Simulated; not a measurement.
# Calculations on BH2OF3

### Relaxation

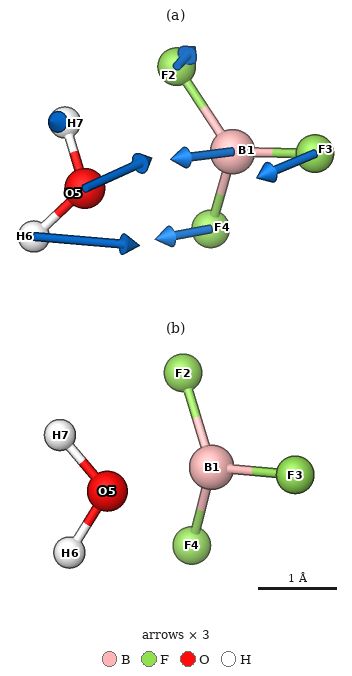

The structure of BH$_{2}$OF$_{3}$ before (top) and after (bottom) a relaxation, at one scale. The blue arrows give the displacements, 3 times their true length.

The picture is a ball-and-stick view, seen at a tilt.

The run was meant to prepare an end point of a later path (reaction) calculation, from a guessed geometry; whether the relaxed structure still is that end point isn't judged here.

Computed with an electronic-structure code, RHF/def2-SVP.

Input
```yaml
crystal:
  periodic: [false, false, false]
  atoms:
    - { symbol: B, position_ang: [0.057167, 0.372942, -0.045159] }
    - { symbol: F, position_ang: [-0.008341, 0.41402, 1.267056] }
    - { symbol: F, position_ang: [1.195691, 0.548147, -0.637997] }
    - { symbol: F, position_ang: [-1.045063, 0.303816, -0.731634] }
    - { symbol: O, position_ang: [0.125277, -2.150812, 0.592215] }
    - { symbol: H, position_ang: [-0.672898, -2.633343, 0.42552] }
    - { symbol: H, position_ang: [-0.010032, -1.70837, 1.444599] }
basis:
  gaussian: { orbitals: def2-SVP }
hamiltonian:
  xc: hf
relax:
  f_tol: 0.03
  max_steps: 50
output:
  orbitals: {}
```

Launched with:
```bash
dft run input.yaml --threads 1 --pin off --max-ram 2048MiB --backend cpu --events-out ev --progress --plain --runs-dir out
```

### Summarise the run.

The energy falls by 0.210 eV in 11 accepted moves (12 points after the start). The largest force component goes from 1.1 to 0.028 eV/Å. The line search rejected the trial step at point 1 of the run, counted from 0. H6 moves most after the best rigid fit: 0.50 Å. By element the largest moves are H 0.50 Å, O 0.44 Å, F 0.34 Å, B 0.33 Å. Among the contacts that change: B1–O5 2.604 → 1.847 Å, B1–F4 1.300 → 1.331 Å, B1–F3 1.296 → 1.321 Å, O5–H7 0.970 → 0.949 Å. Among the angles between lasting bonds that change: F3–B1–F4 120.7° → 117.3°, H6–O5–H7 105.6° → 108.3°, F2–B1–F3 119.8° → 117.5°.

Limits of the set-up: Hartree-Fock leaves out electron correlation.

### Relaxation

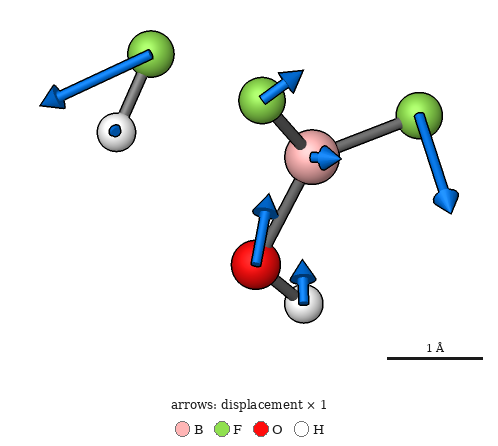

This is a relaxation of BH₂OF₃. The starting structure is drawn; blue arrows show the displacements, at their true length. The two geometries are superimposed by the best rigid fit.

Style: ball-and-stick. Shown at a tilt.

The run was meant to prepare an end point of a later path (reaction) calculation, from a guessed geometry; whether the relaxed structure still is that end point isn't judged here.

Method: RHF/def2-SVP. Set-up: no spin polarisation; force threshold 0.03 eV/Å; at most 50 steps.

**Atoms of which element are displaced furthest, and by how much?**

Fluorine: up to 1.42 Å, against 0.85 Å for oxygen.

**What did the optimiser do to the structure, and how much energy did it gain?**

The atom that moves furthest after the best rigid fit is an F atom (1.42 Å). By element the largest moves are F 1.42 Å, O 0.85 Å, H 0.53 Å, B 0.37 Å. Among the contacts that change: B–O 1.372 → 1.343 Å. Among the angles between lasting bonds that change: B–O–H 113.1° → 115.4°. After 26 accepted moves (35 points after the start) the energy has fallen by 0.090 eV. The largest force component goes from 1.2 to 0.0074 eV/Å. The line search rejected the trial steps at points 2, 7, 9, 16, 21, 26, 28, 30 and more of the run, counted from 0. The forces were under the threshold at step 8 (counted from 0), but the run went on from there.

Limits of the set-up: the start holds two separate molecules, 2.2 Å apart at their closest, whose relative position is a soft coordinate and is computed without a dispersion correction; Hartree-Fock leaves out electron correlation.

### Path

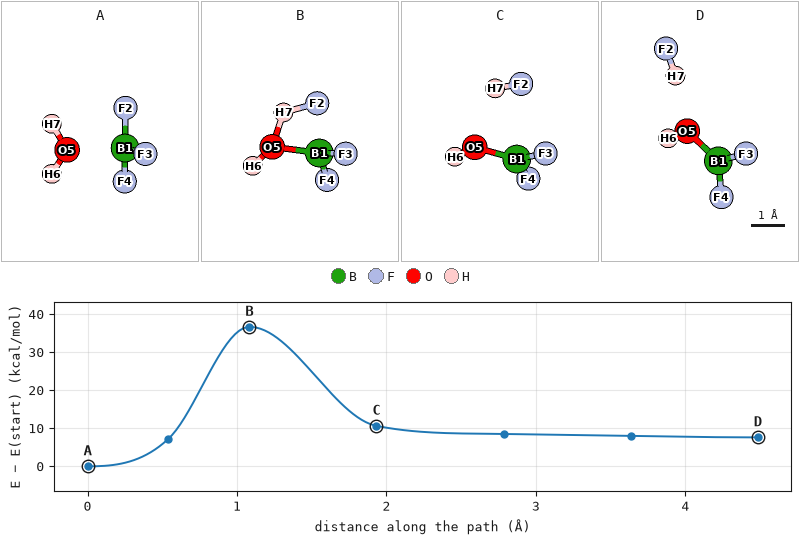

A search for the minimum-energy path of BH2OF3 by the nudged elastic band. Images are numbered from 0 (start) to 6 (end). Frames A to D are images 0, 2, 3, 6. Style: ball-and-stick. Shown face on.

The calculation used RHF/def2-SVP. Set-up: 5 movable images; climbing image; force threshold 0.05 eV/Å; iteration limit 60; starting path through a guess of the saddle point.

**Describe the mechanism and the energy profile.**

Breaking: B1–F2 (1.33 → 1.62 at the top → 3.86 Å), O5–H7 (0.95 → 1.22 at the top → 1.90 Å). Forming: B1–O5 (1.85 → 1.48 at the top → 1.34 Å), F2–H7 (2.44 → 1.12 at the top → 0.91 Å). The highest point, image 2, lies 36.7 kcal/mol above the start and 29.1 kcal/mol above the end; the end is at +7.6 kcal/mol relative to the start. The band is converged. At the top, the vibrational analysis gives one imaginary mode (1605i cm⁻¹), as a transition state must have.

Limits of the set-up: Hartree-Fock leaves out electron correlation.

The run took 2 min on 1 thread of Arm Neoverse V1, with other jobs on the host, peak memory 0.14 GiB.
